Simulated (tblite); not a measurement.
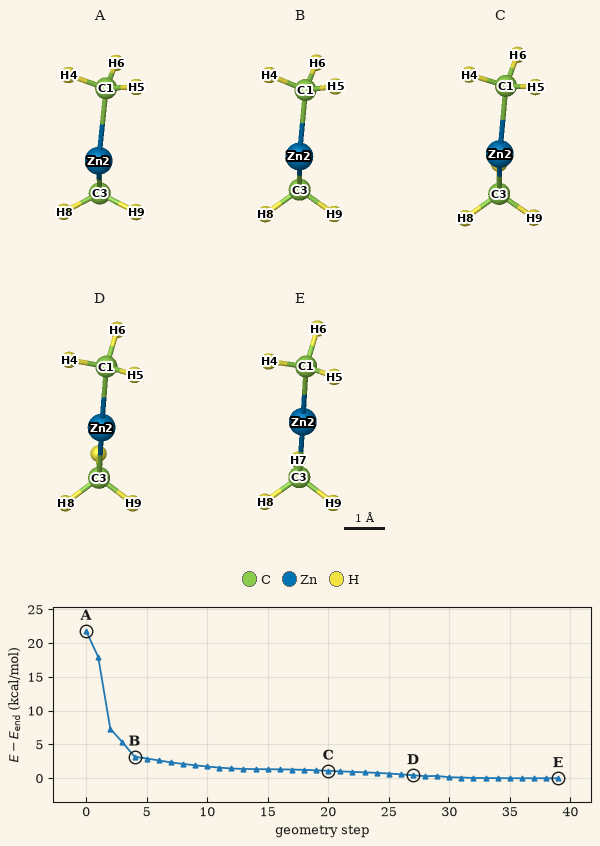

Frames of a relaxation of C$_{2}$H$_{6}$Zn, marked on the history of the run. The picture is a ball-and-stick view, seen from a free direction.

Level of theory: GFN2-xTB geometry optimisation, gas phase (tblite 0.8.0). 

Q: What happens along the run?

A: Zn2 moves most after the best rigid fit: 0.70 Å. By element the largest moves are Zn 0.70 Å, H 0.67 Å, C 0.14 Å. Some distances before and after: Zn2–C3 2.172 → 2.042 Å, C1–Zn2 2.129 → 2.041 Å, C3–H7 1.063 → 1.086 Å, C1–H4 1.105 → 1.086 Å. Among the angles between lasting bonds that change: C1–Zn2–C3 141.3° → 179.8°, Zn2–C3–H8 84.8° → 111.7°, Zn2–C3–H9 88.2° → 111.7°. Over 39 geometry steps the energy falls by 21.8 kcal/mol. From step 0 to 4: C3 moves most (0.27 Å), energy −18.6 kcal/mol. From step 4 to 20: H6 moves most (0.24 Å), energy −2.10 kcal/mol. From step 20 to 27: Zn2 moves most (0.33 Å), energy −0.66 kcal/mol. From step 27 to 39: Zn2 moves most (0.21 Å), energy −0.44 kcal/mol.

| step | E − E(0), kcal/mol |
| --- | --- |
| 0 | 0.00 |
| 1 | -3.85 |
| 2 | -14.50 |
| 3 | -16.49 |
| 4 | -18.63 |
| 5 | -18.91 |
| 6 | -19.18 |
| 7 | -19.48 |
| 8 | -19.70 |
| 9 | -19.91 |
| 10 | -20.09 |
| 12 | -20.38 |
| 13 | -20.45 |
| 15 | -20.49 |
| 16 | -20.51 |
| 18 | -20.59 |
| 19 | -20.65 |
| 21 | -20.81 |
| 22 | -20.88 |
| 24 | -21.03 |
| 25 | -21.13 |
| 27 | -21.38 |
| 28 | -21.52 |
| 30 | -21.68 |
| 31 | -21.72 |
| 33 | -21.80 |
| 34 | -21.82 |
| 36 | -21.83 |
| 37 | -21.83 |
| 39 | -21.83 |

Time and hardware: the GFN2-xTB geometry optimisation behind this (9 atoms in its input) took 0.11 s of wall time on one thread of Arm Neoverse V1, with a peak memory of 0.18 GiB. The host was shared with other jobs, which can slow a run.
